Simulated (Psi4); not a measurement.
Geometry relaxation of BeH₂ (part 1 of 3)

BeH₂ (beryllium dihydride), SMILES [BeH2], computed with MP2/cc-pCVDZ, RHF (Psi4 1.11).

The geometry comes from this level: GFN2-xTB.

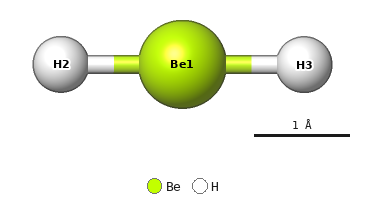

Fig. 1: The starting structure (ball-and-stick view, seen on its broad side; atoms are numbered from 1 in the order of the input). Sticks mark near contacts. Bond lengths as drawn: Be–H 1.28 Å.

### Input file (job.py)
```python
import psi4

psi4.set_memory('1600 MB')
psi4.set_num_threads(1)
psi4.core.set_output_file('output.dat', False)

geom = psi4.geometry("""
0 1
Be     0.000610    -0.000320     0.000290
H      0.710620     0.942160     0.493580
H     -0.711220    -0.941840    -0.493870
""")

psi4.set_options({
    'basis': 'cc-pCVDZ',
    'freeze_core': True,
    'mp2_type': 'df',
    'scf_type': 'df',
    'geom_maxiter': 40,
    'intrafrag_step_limit': 1.0,
})

e = psi4.optimize("mp2")
print(f'mp2 energy: {e:.10f} Eh')
print(geom.to_string(dtype='xyz', units='Angstrom'))
```

Command:
```bash
python job.py
```

### The program's output
```
gradient() will perform analytic gradient computation.

   => Loading Basis Set <=

    Name: CC-PCVDZ
    Role: ORBITAL
    Keyword: BASIS

         ---------------------------------------------------------
                                   SCF
                              RHF Reference
                        1 Threads,   1525 MiB Core
         ---------------------------------------------------------

  ==> Geometry <==

    Molecular point group: cs
    Full point group: Cs

    Geometry (in Angstrom), charge = 0, multiplicity = 1:

       Center              X                  Y                   Z               Mass
    ------------   -----------------  -----------------  -----------------  -----------------
         BE           0.000184134072    -0.000088196287     0.000000000000     9.012183065000
         H            0.859286250942     0.947361711301     0.000000000000     1.007825032230
         H           -0.860932816480    -0.946573041581     0.000000000000     1.007825032230

  Running in cs symmetry.

  Rotational constants: A = 8936081.23579  B =      5.11041  C =      5.11041 [cm^-1]
  Rotational constants: A = 267896975856.61649  B = 153206.28346  C = 153206.19585 [MHz]
  Nuclear repulsion =    3.516067546292431

  Charge       = 0
  Multiplicity = 1
  Electrons    = 6
  Nalpha       = 3
  Nbeta        = 3

  ==> Algorithm <==

  SCF Algorithm Type is DF.
  DIIS enabled.
  MOM disabled.
  Fractional occupation disabled.
  Guess Type is SAD.
  Energy threshold   = 1.00e-10
  Density threshold  = 1.00e-10
  Integral threshold = 1.00e-12

  ==> Primary Basis <==

  Basis Set: CC-PCVDZ
    Blend: CC-PCVDZ
    Number of shells: 14
    Number of basis functions: 28
    Number of Cartesian functions: 29
    Spherical Harmonics?: true
    Max angular momentum: 2

   => Loading Basis Set <=

    Name: (CC-PCVDZ AUX)
    Role: JKFIT
    Keyword: DF_BASIS_SCF

  ==> Integral Setup <==

  DFHelper Memory: AOs need 0.001 GiB; user supplied 1.118 GiB.
  SCF_SUBTYPE=INCORE selected. In-core MEM_DF algorithm will be used.
  Using in-core AOs.

  ==> MemDFJK: Density-Fitted J/K Matrices <==

    J tasked:                   Yes
    K tasked:                   Yes
    wK tasked:                   No
    Memory [MiB]:              1144
    Algorithm:                 Core
    Schwarz Cutoff:           1E-12
    Mask sparsity (%):       0.0000
    Fitting Condition:        1E-10

   => Auxiliary Basis Set <=

  Basis Set: (CC-PCVDZ AUX)
    Blend: DEF2-UNIVERSAL-JKFIT
    Number of shells: 29
    Number of basis functions: 87
    Number of Cartesian functions: 100
    Spherical Harmonics?: true
    Max angular momentum: 3

  Minimum eigenvalue in the overlap matrix is 1.5548973266E-02.
  Reciprocal condition number of the overlap matrix is 4.2238453340E-03.
    Using symmetric orthogonalization.

  ==> Pre-Iterations <==

  SCF Guess: Superposition of Atomic Densities via on-the-fly atomic UHF (no occupation information).

   -------------------------
    Irrep   Nso     Nmo
   -------------------------
     A'        21      21
     A"         7       7
   -------------------------
    Total      28      28
   -------------------------

  ==> Iterations <==

                           Total Energy        Delta E     RMS |[F,P]|

   @DF-RHF iter SAD:   -15.15919049363264   -1.51592e+01   0.00000e+00
   @DF-RHF iter   1:   -15.76278038250568   -6.03590e-01   2.65737e-03 DIIS/ADIIS
   @DF-RHF iter   2:   -15.76556390733069   -2.78352e-03   3.55834e-04 DIIS/ADIIS
   @DF-RHF iter   3:   -15.76562119108123   -5.72838e-05   3.54584e-05 DIIS
   @DF-RHF iter   4:   -15.76562208591393   -8.94833e-07   4.89198e-06 DIIS
   @DF-RHF iter   5:   -15.76562210688826   -2.09743e-08   3.12549e-07 DIIS
   @DF-RHF iter   6:   -15.76562210695524   -6.69846e-11   2.53639e-08 DIIS
   @DF-RHF iter   7:   -15.76562210695572   -4.84945e-13   2.32768e-09 DIIS
   @DF-RHF iter   8:   -15.76562210695569    3.73035e-14   1.91106e-10 DIIS
   @DF-RHF iter   9:   -15.76562210695570   -1.59872e-14   4.76801e-11 DIIS
  Energy and wave function converged.

  ==> Post-Iterations <==

    Orbital Energies [Eh]
    ---------------------

    Doubly Occupied:

       1Ap    -4.671816     2Ap    -0.494542     3Ap    -0.454315

    Virtual:

       4Ap     0.071208     1App    0.071208     5Ap     0.152382
       6Ap     0.177694     7Ap     0.322935     2App    0.365045
       8Ap     0.365045     9Ap     0.552721    10Ap     0.604611
       3App    0.612524    11Ap     0.612527    12Ap     0.651295
       4App    0.651295    13Ap     1.117009    14Ap     1.592046
       5App    1.689047    15Ap     1.689054    16Ap     2.062404
       6App    2.062404    17Ap     2.352188    18Ap     2.456052
      19Ap     8.461717     7App   10.155995    20Ap    10.155995
      21Ap    10.545952

    Final Occupation by Irrep:
             Ap   App
    DOCC [     3,    0 ]
    NA   [     3,    0 ]
    NB   [     3,    0 ]

  @DF-RHF Final Energy:   -15.76562210695570

   => Energetics <=

    Nuclear Repulsion Energy =              3.5160675462924313
    One-Electron Energy =                 -27.3220325731842593
    Two-Electron Energy =                   8.0403429199361227
    Total Energy =                        -15.7656221069557034

Computation Completed

Properties will be evaluated at   0.000000,   0.000000,   0.000000 [a0]

Properties computed using the SCF density matrix

 Multipole Moments:

 ------------------------------------------------------------------------------------
     Multipole            Electronic (a.u.)      Nuclear  (a.u.)        Total (a.u.)
 ------------------------------------------------------------------------------------

 L = 1.  Multiply by 2.5417464519 to convert [e a0] to [Debye]
 Dipole X            :          0.0031651           -0.0017197            0.0014454
 Dipole Y            :         -0.0015987            0.0008237           -0.0007750
 Dipole Z            :          0.0000000            0.0000000            0.0000000
 Magnitude           :                                                    0.0016401

 ------------------------------------------------------------------------------------

	total time  =          1 seconds =       0.02 minutes

  //>>>>>>>>>>>>>>>>>>>>>>>>>>>>>>>>>>>//
  //               DFMP2               //
  //<<<<<<<<<<<<<<<<<<<<<<<<<<<<<<<<<<<//

   => Loading Basis Set <=

    Name: (CC-PCVDZ AUX)
    Role: RIFIT
    Keyword: DF_BASIS_MP2

	 --------------------------------------------------------
	                          DF-MP2
	      2nd-Order Density-Fitted Moller-Plesset Theory
	              RMP2 Wavefunction,   1 Threads

	 --------------------------------------------------------

   => Auxiliary Basis Set <=

  Basis Set: (CC-PCVDZ AUX)
    Blend: DEF2-QZVPP-RI
    Number of shells: 59
    Number of basis functions: 213
    Number of Cartesian functions: 272
    Spherical Harmonics?: true
    Max angular momentum: 4

	 --------------------------------------------------------
	                 NBF =    28, NAUX =   213
	 --------------------------------------------------------
	   CLASS    FOCC     OCC    AOCC    AVIR     VIR    FVIR
	   PAIRS       1       3       2      25      25       0
	 --------------------------------------------------------

  DFHelper Memory: AOs need 0.001 GiB; user supplied 1.118 GiB.
  SCF_SUBTYPE=INCORE selected. In-core MEM_DF algorithm will be used.
  Using in-core AOs.

         ------------------------------------------------------------
                                     CPHF
         ------------------------------------------------------------

  ==> Geometry <==

    Molecular point group: cs
    Full point group: Cs

    Geometry (in Angstrom), charge = 0, multiplicity = 1:

       Center              X                  Y                   Z               Mass
    ------------   -----------------  -----------------  -----------------  -----------------
         BE           0.000184134072    -0.000088196287     0.000000000000     9.012183065000
         H            0.859286250942     0.947361711301     0.000000000000     1.007825032230
         H           -0.860932816480    -0.946573041581     0.000000000000     1.007825032230

  Nuclear repulsion =    3.516067546292431
  Reference energy  =  -15.765622106955703

  ==> Basis Set <==

  Basis Set: CC-PCVDZ
    Blend: CC-PCVDZ
    Number of shells: 14
    Number of basis functions: 28
    Number of Cartesian functions: 29
    Spherical Harmonics?: true
    Max angular momentum: 2

   Number of roots    =         1
   Preconditioning    =    JACOBI
   Convergence cutoff =     1E-06
   Maximum iterations =       100

   => Auxiliary Basis Set <=

  Basis Set: (CC-PCVDZ AUX)
    Blend: DEF2-UNIVERSAL-JKFIT
    Number of shells: 29
    Number of basis functions: 87
    Number of Cartesian functions: 100
    Spherical Harmonics?: true
    Max angular momentum: 3

  ==> CPHF Iterations <==

  => Iterations <=

             Iter  Converged  Remaining    Residual
  CGR           1          0          1   1.581E-02
  CGR           2          0          1   8.027E-04
  CGR           3          0          1   6.054E-05
  CGR           4          0          1   6.472E-06
  CGR           5          1          0   3.237E-07

    CGRSolver converged.

  ==> DFCorrGrad: Density-Fitted Correlated Gradients <==

    Integrals threads:           1
    Memory [GiB]:            1.118
    Schwarz Cutoff:          0E+00
    Fitting Condition:       1E-10

   => Auxiliary Basis Set <=

  Basis Set: (CC-PCVDZ AUX)
    Blend: DEF2-UNIVERSAL-JKFIT
    Number of shells: 29
    Number of basis functions: 87
    Number of Cartesian functions: 100
    Spherical Harmonics?: true
    Max angular momentum: 3

	-----------------------------------------------------------
	 ==================> DF-MP2 Energies <====================
	-----------------------------------------------------------
	 Reference Energy          =     -15.7656221069557034 [Eh]
	 Singles Energy            =      -0.0000000000000000 [Eh]
	 Same-Spin Energy          =      -0.0013177366840609 [Eh]
	 Opposite-Spin Energy      =      -0.0499563223666383 [Eh]
	 Correlation Energy        =      -0.0512740590506992 [Eh]
	 Total Energy              =     -15.8168961660064031 [Eh]
	-----------------------------------------------------------
	 ================> DF-SCS-MP2 Energies <==================
	-----------------------------------------------------------
	 SCS Same-Spin Scale       =       0.3333333333333333 [-]
	 SCS Opposite-Spin Scale   =       1.2000000000000000 [-]
	 SCS Same-Spin Energy      =      -0.0004392455613536 [Eh]
	 SCS Opposite-Spin Energy  =      -0.0599475868399660 [Eh]
	 SCS Correlation Energy    =      -0.0603868324013196 [Eh]
	 SCS Total Energy          =     -15.8260089393570222 [Eh]
	-----------------------------------------------------------

  -Total Gradient:
     Atom            X                  Y                   Z
    ------   -----------------  -----------------  -----------------
       1        0.000198978331     0.000150604538     0.000000000000
       2       -0.012977032812    -0.014253423893     0.000000000000
       3        0.012778054481     0.014102819354     0.000000000000

	total time  =          0 seconds =       0.00 minutes

    			-----------------------------------------

    			 OPTKING 3.0: for geometry optimizations

    			        with contributions from

    			-----------------------------------------

	                            ===> Fragment 1 <==

	 Z (Atomic Numbers)          Masses                          Geom
	       4.000000             9.012183          0.00034796 -0.00016667  0.00000000
	       1.000000             1.007825          1.62381568  1.79025418  0.00000000
	       1.000000             1.007825         -1.62692724 -1.78876381  0.00000000

	 - Coordinate -           - BOHR/RAD -       - ANG/DEG -
	 R(1,2)           =         2.416869           1.278952
	 R(1,3)           =         2.418079           1.279592
	 L(2,1,3)         =         3.139920         179.904140
	 l(2,1,3)         =         3.141593         180.000000

	        --- Internal Coordinate Step in ANG or DEG, aJ/ANG or AJ/DEG ---
	-------------------------------------------------------------------------------
	           Coordinate      Previous         Force          Change          New
	           ----------      --------        ------          ------        ------
	               R(1,2)       1.27895        0.15881        0.05084       1.32980
	               R(1,3)       1.27959        0.15679        0.05028       1.32988
	             L(2,1,3)     179.90414        0.00001        0.03304     179.93718
	             l(2,1,3)     180.00000        0.00000        0.00000     180.00000
	-------------------------------------------------------------------------------

	                                 ==> Convergence Check <==

	Measures of convergence in internal coordinates in au.

	Criteria marked as inactive (o), active & met (*), and active & unmet ( ).

	----------------------------------------------------------------------------------------------~
	   Step    Total Energy     Delta E     Max Force     RMS Force      Max Disp      RMS Disp   ~
	----------------------------------------------------------------------------------------------~
	  Convergence Criteria     1.00e-06 *    3.00e-04 *             o    1.20e-03 *             o~
	----------------------------------------------------------------------------------------------~
	     1     -15.81689617   -1.58e+01      1.93e-02      1.35e-02 o    9.61e-02      6.76e-02 o  ~
	----------------------------------------------------------------------------------------------

Next Geometry in Ang
	Fragment 1 (Ang)

	   Be  -0.0001097757  -0.0000735341   0.0000000000
	    H   0.8934302249   0.9847846510   0.0000000000
	    H  -0.8947828806  -0.9840106435   0.0000000000

    Structure for next step:
    Molecular point group: cs
    Full point group: Cs

    Geometry (in Angstrom), charge = 0, multiplicity = 1:

    BE           0.000103553523    -0.000084176383     0.000000000000
    H            0.893643554067     0.984774008742     0.000000000000
    H           -0.894569551412    -0.984021285847     0.000000000000

gradient() will perform analytic gradient computation.

  ==> Geometry <==

    Molecular point group: cs
    Full point group: Cs

    Geometry (in Angstrom), charge = 0, multiplicity = 1:

       Center              X                  Y                   Z               Mass
    ------------   -----------------  -----------------  -----------------  -----------------
         BE           0.000103553523    -0.000084176383     0.000000000000     9.012183065000
         H            0.893643554067     0.984774008742     0.000000000000     1.007825032230
         H           -0.894569551412    -0.984021285847     0.000000000000     1.007825032230

  Running in cs symmetry.

  Rotational constants: A = 19255645.79809  B =      4.72917  C =      4.72917 [cm^-1]
  Rotational constants: A = 577269738418.76355  B = 141776.91773  C = 141776.88291 [MHz]
  Nuclear repulsion =    3.382374812036501

  Charge       = 0
  Multiplicity = 1
  Electrons    = 6
  Nalpha       = 3
  Nbeta        = 3

  ==> Algorithm <==

  SCF Algorithm Type is DF.
  DIIS enabled.
  MOM disabled.
  Fractional occupation disabled.
  Guess Type is READ.
  Energy threshold   = 1.00e-10
  Density threshold  = 1.00e-10
  Integral threshold = 1.00e-12

   => Loading Basis Set <=

    Name: CC-PCVDZ
    Role: ORBITAL
    Keyword: BASIS

  Reading orbitals from file scr/output.default.6473.180.npy, no projection.

   => Auxiliary Basis Set <=

  Basis Set: (CC-PCVDZ AUX)
    Blend: DEF2-UNIVERSAL-JKFIT
    Number of shells: 29
    Number of basis functions: 87
    Number of Cartesian functions: 100
    Spherical Harmonics?: true
    Max angular momentum: 3

  Minimum eigenvalue in the overlap matrix is 1.8095888494E-02.
  Reciprocal condition number of the overlap matrix is 4.9876128416E-03.
    Using symmetric orthogonalization.

  ==> Pre-Iterations <==

  SCF Guess: Orbitals guess was supplied from a previous computation.
```

The Psi4 run behind this (3 atoms in its input) took 2.2 s of wall time on one thread of Intel Xeon Platinum 8581C (Emerald Rapids). The host was shared with other jobs.
